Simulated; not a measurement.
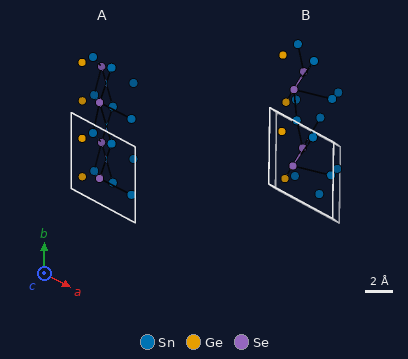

Two geometries of solid Sn₃GeSe (a generated structure, set up in P1) (coarse preliminary run), drawn at one scale. One is the start of a relaxation, the other its converged end. The picture is a ball-and-stick view of the cell of the calculation, repeated 1 × 2 × 1 with one cell outlined, seen along the c axis.

Theory: DFT PBE, scalar-relativistic, plane waves, PAW. (plane-wave cutoff 420 eV; k-point mesh 4 × 4 × 2; occupations gaussian; smearing width 0.1 eV; no spin polarisation; cell and atoms relaxed; force threshold 0.04 eV/Å; at most 70 steps)

Question: Which geometry has the lower energy?

Answer: Structure B is the relaxed one. After 16 accepted moves (18 points after the start) the energy has fallen by 70.0 meV per atom. The largest force component goes from 0.28 to 0.038 eV/Å. The pressure goes from −0.42 to 0.09 GPa. The line search rejected the trial step at point 2 of the run. At 1 point the geometry stayed and the basis and grid were re-selected for the new cell (energy shift of 0.1 meV per atom at most each time). The atom that moves furthest relative to the cell is a Sn atom (1.35 Å roughly along [0 3 −1]). Largest moves by element: Sn 1.35 Å, Se 1.08 Å, Ge 0.99 Å. Cell: a 5.790 → 5.865 Å (+1.3 %), b 5.848 → 5.872 Å (+0.4 %), c 10.362 → 9.972 Å (−3.8 %), α 92.8° → 88.7°, β 105.3° → 111.5°, γ 116.3° → 115.9°. Volume −4.8 %. Among the contacts that change: Ge–Se 3.525 → 2.727 Å, Se–Sn 3.316 → 4.028 Å, Se–Sn 3.267 → 3.977 Å, Se–Sn 3.224 → 3.883 Å. New bonds form: Ge–Se (3.52 → 2.73 Å). Bond angles that change, for instance: Sn–Se–Sn 82.0° → 97.1°, Sn–Se–Sn 78.5° → 86.4°, Sn–Se–Sn 78.6° → 85.4°. The space group stays P1 (No. 1). The run took 7.3 min on 1 thread of Intel(R) Xeon(R) 6975P-C (Granite Rapids) (shared host), peak memory 0.89 GiB.
